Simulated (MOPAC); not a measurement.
# RM1 run of C4H7ClO (2-chloroethyl vinyl ether)

What is the vertical ionisation energy of C4H7ClO (2-chloroethyl vinyl ether) at RM1? 

The calculation is run with MOPAC 23.2.5.

10 further runs of the same task are left out: 10 set aside as unsound or not needed.

## (1) Starting point

The species is C4H7ClO (13 atoms), meant as a singlet with charge 0. As SMILES, `C=COCCCl`. Geometry: optimised at RM1. This is a higher conformer, about 11 kJ/mol above the lowest found by a separate search.

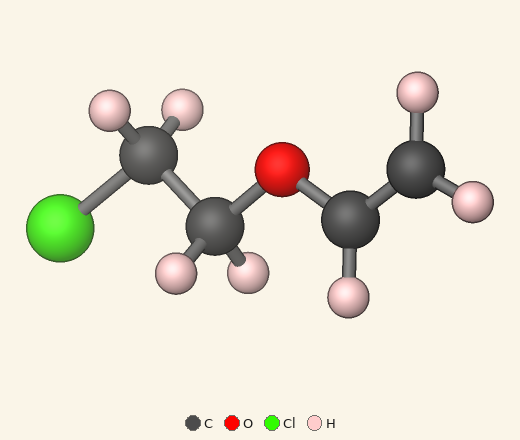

The structure, seen from a chosen angle (carbon dark grey, oxygen red, chlorine green, hydrogen pink).

## (2) The harmonic vibrations at RM1

c4h7clo.mop

```
SINGLET THERMO(200,600,200) FORCE RM1 AUX(PRECISION=9) THREADS=1
2-chloroethyl vinyl ether

C     -1.552771 +1    -1.903658 +1     0.989928 +1
C     -0.745768 +1    -1.343299 +1     0.089176 +1
O     -0.275874 +1    -0.089085 +1     0.392908 +1
C      0.582884 +1     0.460004 +1    -0.586720 +1
C      0.962498 +1     1.820308 +1    -0.022597 +1
Cl     2.094369 +1     2.553581 +1    -1.290742 +1
H     -1.978495 +1    -2.889723 +1     0.846273 +1
H     -1.846208 +1    -1.432329 +1     1.921780 +1
H     -0.445896 +1    -1.814751 +1    -0.854048 +1
H      0.080110 +1     0.561463 +1    -1.575890 +1
H      1.485794 +1    -0.170847 +1    -0.755027 +1
H      1.524902 +1     1.777907 +1     0.923328 +1
H      0.116231 +1     2.515574 +1     0.092585 +1
```

The run is started by

```console
mopac c4h7clo.mop
```

c4h7clo.out:

```text
MOPAC v23.2.5
RM1 CALCULATION RESULTS
[...]
           Empirical Formula: C4 H7 O Cl  =    13 atoms
      MOLECULAR POINT GROUP   :   Cs
[...]
 DIPOLE           X         Y         Z       TOTAL
 POINT-CHG.    -1.607    -0.920    -0.018     1.852
 HYBRID         0.467    -0.244     0.003     0.527
 SUM           -1.140    -1.164    -0.014     1.630
          GRADIENT NORM =   0.01942
[...]
          ZERO POINT ENERGY      63.728 KCAL/MOL
[...]
 FREQUENCY            33.39         C  4 -- C  5         +19.1% (999.0%)      0.0%
[...]
 FREQUENCY            80.62         O  3 -- C  4         +24.3% (751.0%)      0.0%
[...]
 FREQUENCY          3024.35         C  5 -- H 13         +48.7% ( 71.7%)     97.4%
[...]
 FREQUENCY          3043.68         C  5 -- H 12         +49.5% ( 69.8%)     96.2%
[...]
 FREQUENCY          3118.81         C  1 -- H  8         +72.9% ( 87.2%)     99.3%
[...]
 FREQUENCY          3122.02         C  1 -- H  7         +73.5% ( 85.8%)     98.1%
[...]
   TEMP. (K)   PARTITION FUNCTION   H.O.F.    ENTHALPY  HEAT CAPACITY ENTROPY
                                   KCAL/MOL   CAL/MOLE    CAL/K/MOL  CAL/K/MOL
 298.00  VIB.     0.2118D+03                  2875.1357    17.9775    20.2910
         ROT.     0.2213D+06                   888.2803     2.9808    27.4376
         INT.     0.4687D+08                  3763.4160    20.9583    47.7286
         TRA.     0.1063D+28                  1480.4672     4.9680    39.9049
         TOT.                      -36.535    5243.8832    25.9263    87.6335
 200.00  VIB.     0.4054D+02                  1408.8794    12.1546    14.4017
         ROT.     0.1217D+06                   596.1613     2.9808    26.2489
[...]
           FORCE CONSTANT IN CARTESIAN COORDINATES (Millidynes/A)
    ATOM   CHEMICAL       X               Y               Z
   NUMBER   SYMBOL  FORCE CONSTANT  FORCE CONSTANT  FORCE CONSTANT
      1       C       14.243370        8.718819        1.867406
      2       C       14.893445       10.971219        1.971664
      3       O       10.533256        8.876290        0.626158
      4       C        9.751209        8.541971        7.590238
      5       C        4.201278        7.873412        7.700823
      6      Cl        2.745369        0.344649        0.287260
      7       H        2.051005        3.991108        0.326318
      8       H        2.266503        3.817730        0.343731
      9       H        2.258552        3.734402        0.338117
     10       H        1.275755        1.647185        3.233460
[...]
 * JOB ENDED NORMALLY *
[...]
```

It took 0.34 s on 1 thread of Intel Xeon Platinum 8259CL at 2.50GHz (Skylake/Cascade Lake), shared host.

## (3) The doublet cation: a single-point energy at RM1

run.mop

```
RM1 CHARGE=1 1SCF UHF DOUBLET DISP THREADS=1 AUX(PRECISION=6)
C4H7ClO

C -1.552771 1 -1.903658 1 0.989928 1
C -0.745768 1 -1.343299 1 0.089176 1
O -0.275874 1 -0.089085 1 0.392908 1
C 0.582884 1 0.460004 1 -0.586720 1
C 0.962498 1 1.820308 1 -0.022597 1
Cl 2.094369 1 2.553581 1 -1.290742 1
H -1.978495 1 -2.889723 1 0.846273 1
H -1.846208 1 -1.432329 1 1.921780 1
H -0.445896 1 -1.814751 1 -0.854048 1
H 0.080110 1 0.561463 1 -1.575890 1
H 1.485794 1 -0.170847 1 -0.755027 1
H 1.524902 1 1.777907 1 0.923328 1
H 0.116231 1 2.515574 1 0.092585 1
```

The run is started by

```console
mopac run.mop
```

run.out:

```text
MOPAC v23.2.5
RM1 CALCULATION RESULTS
[...]
           Empirical Formula: C4 H7 O Cl  =    13 atoms
      MOLECULAR POINT GROUP   :   Cs
[...]
     SCF FIELD WAS ACHIEVED
[...]
                              SUM =        172.53007 KCAL/MOL = FINAL HEAT OF FORMATION
          TOTAL ENERGY            =      -1291.52026 EV
          ELECTRONIC ENERGY       =      -4302.19074 EV
          CORE-CORE REPULSION     =       3010.67048 EV
          COSMO AREA              =        144.90 SQUARE ANGSTROMS
          COSMO VOLUME            =        130.86 CUBIC ANGSTROMS
          IONIZATION POTENTIAL    =         14.583030 EV
          ALPHA SOMO LUMO (EV)    =        -14.583 -6.099
          BETA  SOMO LUMO (EV)    =        -14.584 -8.527
          NO. OF ALPHA ELECTRONS  =         18
          NO. OF BETA  ELECTRONS  =         17
          MOLECULAR WEIGHT        =        106.5517         POINT GROUP:  Cs
[...]
                             CARTESIAN COORDINATES
   1    C       -1.552771000    -1.903658000     0.989928000
   2    C       -0.745768000    -1.343299000     0.089176000
   3    O       -0.275874000    -0.089085000     0.392908000
   4    C        0.582884000     0.460004000    -0.586720000
   5    C        0.962498000     1.820308000    -0.022597000
   6   Cl        2.094369000     2.553581000    -1.290742000
   7    H       -1.978495000    -2.889723000     0.846273000
   8    H       -1.846208000    -1.432329000     1.921780000
   9    H       -0.445896000    -1.814751000    -0.854048000
  10    H        0.080110000     0.561463000    -1.575890000
  11    H        1.485794000    -0.170847000    -0.755027000
  12    H        1.524902000     1.777907000     0.923328000
  13    H        0.116231000     2.515574000     0.092585000
[...]
              NET ATOMIC CHARGES AND DIPOLE CONTRIBUTIONS
  ATOM NO.   TYPE          CHARGE      No. of ELECS.   s-Pop       p-Pop
    1          C           0.046539        3.9535     1.22141     2.73205
    2          C           0.110791        3.8892     1.22811     2.66110
    3          O          -0.024539        6.0245     1.86790     4.15664
    4          C          -0.061998        4.0620     1.20906     2.85293
    5          C          -0.023458        4.0235     1.18755     2.83591
    6         Cl          -0.149659        7.1497     1.99573     5.15393
    7          H           0.173315        0.8267     0.82668
    8          H           0.171166        0.8288     0.82883
    9          H           0.190640        0.8094     0.80936
   10          H           0.149750        0.8502     0.85025
   11          H           0.149782        0.8502     0.85022
   12          H           0.133788        0.8662     0.86621
[...]
 DIPOLE           X         Y         Z       TOTAL
 POINT-CHG.    -6.583    -8.939     3.304    11.583
 HYBRID         0.141    -0.125    -0.354     0.401
 SUM           -6.442    -9.064     2.950    11.504
[...]
                    (S**2)  =    0.779241
[...]
 * JOB ENDED NORMALLY *
[...]
```

It took 0.06 s on 1 thread of Intel Xeon Platinum 8259CL at 2.50GHz (Skylake/Cascade Lake), shared host.

## (4) Summary of results

Level: RM1.

```
                                          quantity           value
                     run 2, RM1: heat of formation  -36.5 kcal/mol
            run 2, RM1: lowest harmonic wavenumber         33 cm⁻¹
           run 2, RM1: highest harmonic wavenumber       3122 cm⁻¹
                     run 2, RM1: zero-point energy    266.6 kJ/mol
                      doublet cation: total energy    -47.46249 Eh
        doublet cation: HOMO energy (over α and β)       -14.58 eV
        doublet cation: LUMO energy (over α and β)        -8.53 eV
                 doublet cation: heat of formation  172.5 kcal/mol
                              doublet cation: ⟨S²⟩           0.779
vertical ionisation energy (to the doublet cation)        9.066 eV
```

In words: Removing an electron at fixed nuclei costs 9.07 eV (209 kcal/mol). All 33 modes (run 2, RM1) are real, so the shape is a minimum at this level.
